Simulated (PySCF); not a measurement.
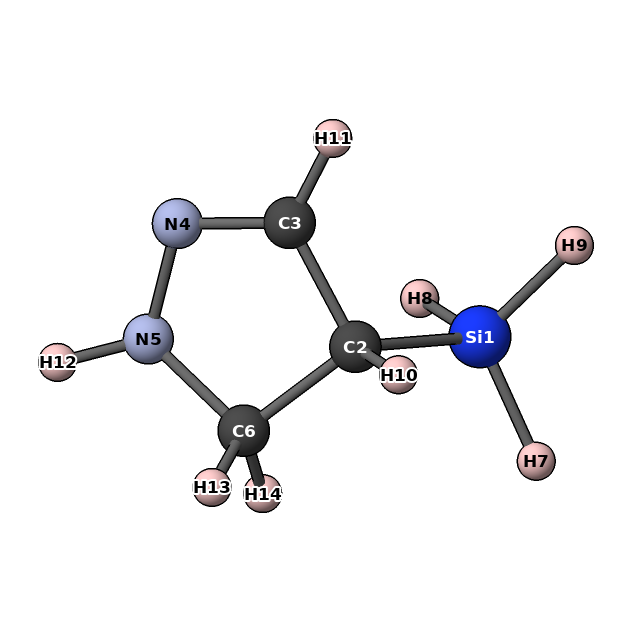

The questions are on IAO charges. The computed structure is the end point of a GFN2-xTB optimisation. No frequency run is at hand to confirm it as a minimum. Properties computed with PBE0/pcSseg-1, gas phase (PySCF 2.14.0).

Give the IAO charges atom by atom.

```
atom  value (e)
 Si1       0.60
  C2      −0.41
  C3      −0.07
  N4      −0.17
  N5      −0.29
  C6      −0.17
  H7      −0.12
  H8      −0.11
  H9      −0.12
 H10       0.16
 H11       0.16
 H12       0.27
 H13       0.13
 H14       0.14
```

The geometry is semi-empirical. Around Si such bond lengths and angles can be off by a tenth of an ångström or more and by several degrees, and values that hang on the shape move with them.

Run time: the PBE0/pcSseg-1 NMR shielding run behind this (14 atoms in its input) took 29 s (wall time) on one thread of Arm Neoverse N1, with a peak memory of 0.71 GiB. The host was shared, so the time is rough.
